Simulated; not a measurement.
# CH₅BrGe: what the fields show

The calculation's input:

```
crystal:
  periodic: [false, false, false]
  atoms:
    - {symbol: Ge, position_ang: [0.497749, -0.634159, 0.358721]}
    - {symbol: H, position_ang: [0.471846, -0.714721, 1.894003]}
    - {symbol: H, position_ang: [1.940180, -0.728282, -0.165402]}
    - {symbol: C, position_ang: [-0.439948, 0.924150, -0.319358]}
    - {symbol: H, position_ang: [0.034858, 1.842075, 0.059758]}
    - {symbol: H, position_ang: [-1.488788, 0.902119, 0.007914]}
    - {symbol: H, position_ang: [-0.409877, 0.932526, -1.417824]}
    - {symbol: Br, position_ang: [-0.606031, -2.523720, -0.417804]}
basis:
  gaussian: {orbitals: def2-TZVP, initial_orbitals: start.molden}
hamiltonian: {xc: pbe0, dispersion: d4}
scf: {omitted_lower_state_checks: [starts]}
output: {forces: true, orbitals: {seedname: orbitals}}
```

Launched as:

```sh
dft run in.yaml --threads 4 --pin off --events-out ev --progress --plain --max-ram 3916MiB
```

Geometry: PBE0-D4/def2-SVP.

The calculation used an electronic-structure code, RKS PBE0-D4/def2-TZVP.

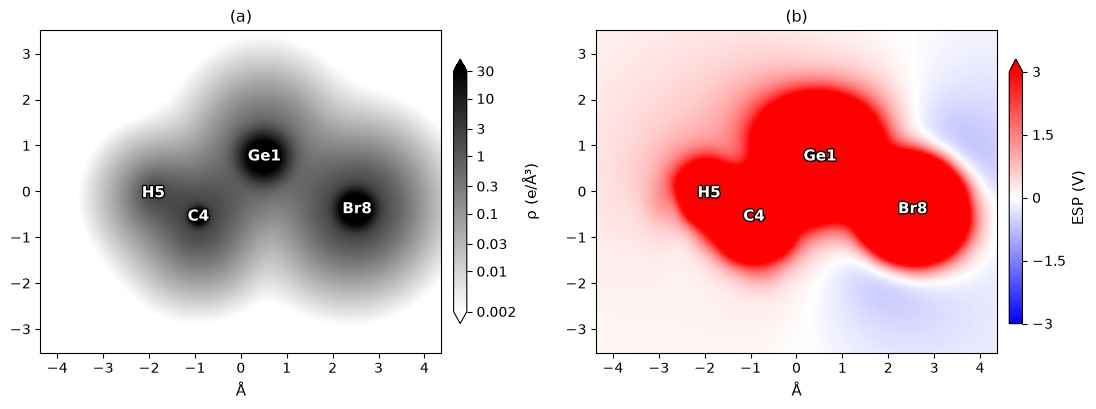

Figure 1. (a) electron density; (b) molecular electrostatic potential on the plane of atoms Ge1, C4 and H5.

Q: What do the fields say about this system?

A:
- Atoms in the plane: Ge, C, H and Br.
- C–Ge (1.94 Å): ρ is about 0.9 e/Å³ halfway.
- Ge–Br (2.32 Å): ρ is about 0.67 e/Å³ halfway, with its minimum of 0.6 e/Å³ about 1.0 Å from Ge.
- C–H (1.10 Å): the density is about 1.9 e/Å³ at the midpoint.
- In this plane, outside the dense part of the molecule, the potential is most negative (−0.7 V) near Br8.

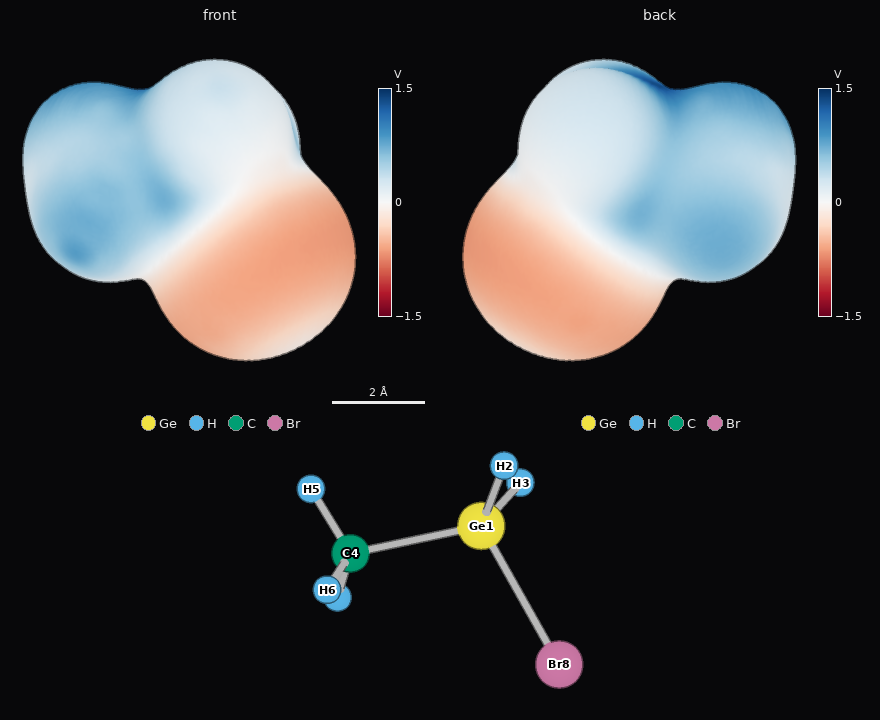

Figure 2. The molecular electrostatic potential painted on the density surface at 0.001 e/bohr³, seen from the front and from behind; red is negative and blue positive. The bare structure is drawn below in the same view.

Q: Describe the electrostatic potential map.

A: The most negative region (about −0.6 V) lies over Br8, the most positive (about +1.3 V) over Ge1.

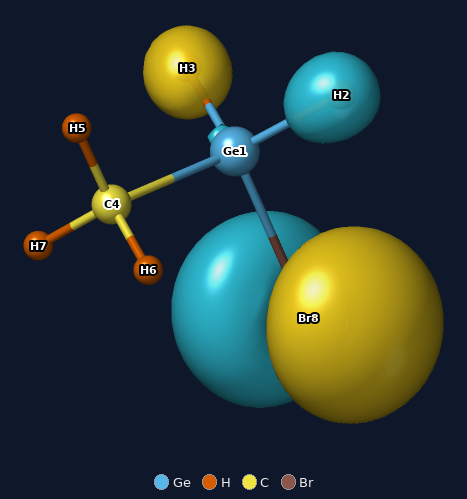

Figure 3. The HOMO−1 at ±0.15 Å⁻³ᐟ² (yellow and cyan are the two phases), seen at an oblique angle.

Q: Describe this orbital and give its energy.

A: It lies mainly on Br8 (about 80 %) and Ge1 (about 10 %); largely a lone pair of Br8. Its energy is −8.07 eV.

The PBE0-D4/def2-TZVP single point behind this (8 atoms in its input) needed 2.1 s of wall time on 4 threads of Arm Neoverse V2. The host was shared with other jobs. The program was a development build.
